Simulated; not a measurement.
# W2C(OH)2 MXene monolayer: dipole of the cell against applied field, fitted and tested on a withheld row

System: W2C(OH)2 MXene monolayer, 2 H, 2 O, 2 W and 1 C in the cell. Cell as run: a = 2.886, b = 2.886, c = 25.650 Å, angles 90.0, 90.0, 120.0°, 7 atoms. From the study “W2C(OH)2 MXene monolayer in a perpendicular field”.

Method: plane-wave DFT, PBE-D4, built-in PAW; response to a field along the normal, atoms held. The program's warnings: vacuum below Fermi, vacuum density over bound and xc potential rough in thin density. There is no gap over 0.03 eV, with or without the field. The main runs have no spin polarisation; a magnetic state could lie lower and would change these results. The field series itself is without spin-orbit coupling.

Results; the value marked ? is withheld:

```tsv
applied field (V/Å)	dipole of the cell (e·Å)
-0.3	-0.1551
-0.1	?
0	0.0000
0.1	0.0515
0.5	0.2584
```

Q: Choose a law, fit it, and give the withheld dipole of the cell (applied field = -0.1 V/Å).

**Law.** In a weak field the induced dipole is proportional to the field, so the points should lie on a straight line whose intercept is the permanent dipole. In symbols, p = c0 + c1 F, with dipole of the cell in e·Å.

**Fit.** Least squares on 4 rows: the means are 0.075 for F and 0.0387 for the value; the sums about the means are Sxx = 0.3275 and Sxy = 0.16927. So c1 = Sxy/Sxx = 0.516855 and c0 = 0.0387 − c1 × 0.075 = -6.4122e-5.

```tsv
applied field (V/Å)	computed	fit	computed − fit
-0.3	-0.1551	-0.15512	0.00002
0	0.0000	-0.00006	0.00006
0.1	0.0515	0.05162	-0.00012
0.5	0.2584	0.25836	0.00004
```

The slope, 0.517 e Å²/V, is the response of the cell; times 14.40 eV Å it is a polarisability volume α of 7.44 Å³. Over the cell's area of 7.214 Å², 4πα/A = 13 Å, which in a slab model is d (1 − 1/ε).

**Prediction.** At applied field = -0.1 V/Å the law predicts -0.05175 e·Å. The computed value is -0.0515 e·Å, 0.00025 above the prediction. The row lies between fitted rows, so this is an interpolation. The miss is 3.5 times the rms residual of the fit, 0.00007.

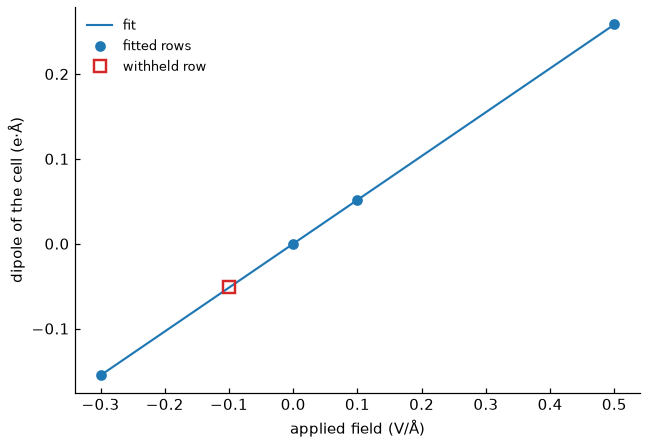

The rows, the fitted law and the withheld row.

Wall times in the study that this comes from, which may hold more runs than are used here (PBE-D4, H2W2CO2, 7 atoms, k-mesh 18×18×1, cutoff 420 eV), all on 4 threads of Intel Xeon Platinum 8488C (Sapphire Rapids), shared host:

| run | runs | wall time |
| --- | --- | --- |
| SCF, bands and DOS | 2 | 27 to 31 s each |
| SCF and bands | 3 | 8.1 to 10 s each |

[Logs are printed without paths, hosts, clocks, repeated set-up lines and the standing remarks that a program may print on its own settings, such as how far it seeks lower states.]

[Hosts, paths, dates, database ids (printed as entryN), source tags and the programs' standing remarks are cut or masked in the printed files.]

[Maps of the electrostatic potential energy from the program leave out the sawtooth potential of an applied field or a dipole correction, so their vacuum need not be flat; planar profiles and work functions include it.]
